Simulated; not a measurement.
# Layer-resolved density of states of NaMgF₃ (001), MgF₂ faces, 5 units

The density of states of NaMgF₃ (001), MgF₂ faces, 5 units, projected onto the atoms of each layer (PBEsol, 8 × 8 k-points in the plane). Symbols along the top name the layers, the dashed line is the valence edge. The brightest or darkest 1 % of values share one colour.

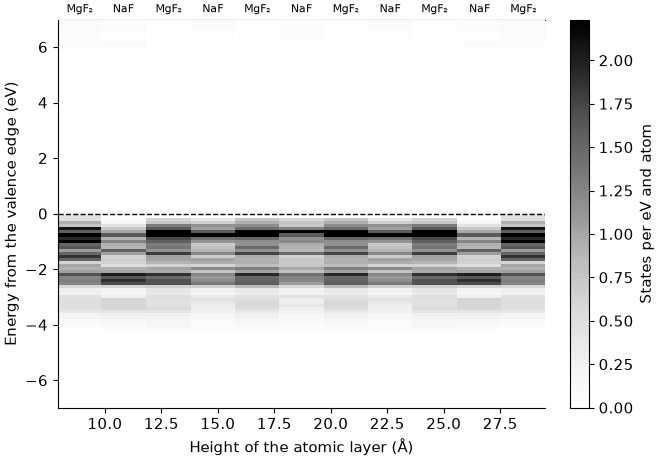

On this mesh of k-points the gap is 5.76 eV, and no layer has states in it. In the top 1 eV of the valence band the MgF₂ layers at 8.9, 12.8, 24.6 and 28.5 Å have the most states per atom (1.31 per eV), in the lowest 1 eV of the conduction band the MgF₂ layers at 8.9 and 28.5 Å (0.06).

Unless a measurement is named, the values are calculated.

Measured cost: 4.7 min on 4 threads of Arm Neoverse V2, shared host (relaxation of atoms and DOS, PBEsol, Na5Mg6F17, 28 atoms, k-mesh 8×8×1, cutoff 420 eV).
